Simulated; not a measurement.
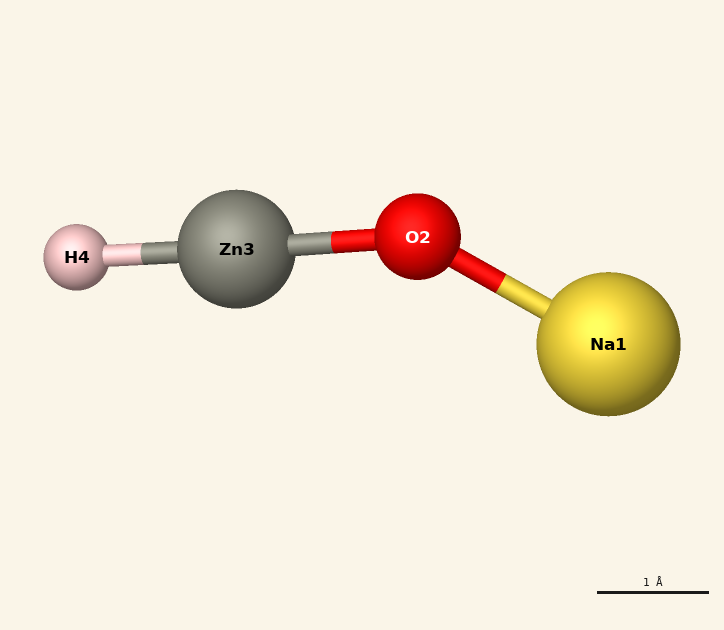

The atoms are numbered. Computed geometry: PBE-D4/def2-SVP optimisation. No frequency run is at hand to confirm it as a minimum.

> What is the geometry at O2?

O2 has 2 neighbours (Na1 at 1.99, Zn3 at 1.74 Å); the arrangement is bent.

> What is the geometry at Zn3?

Zn3 has 2 neighbours (O2 at 1.74, H4 at 1.53 Å); the arrangement is linear.

Time and hardware: the run behind this (4 atoms in its input) needed 13 s of wall time on 2 threads of Arm Neoverse V2. The host was shared, and the program was a development build.
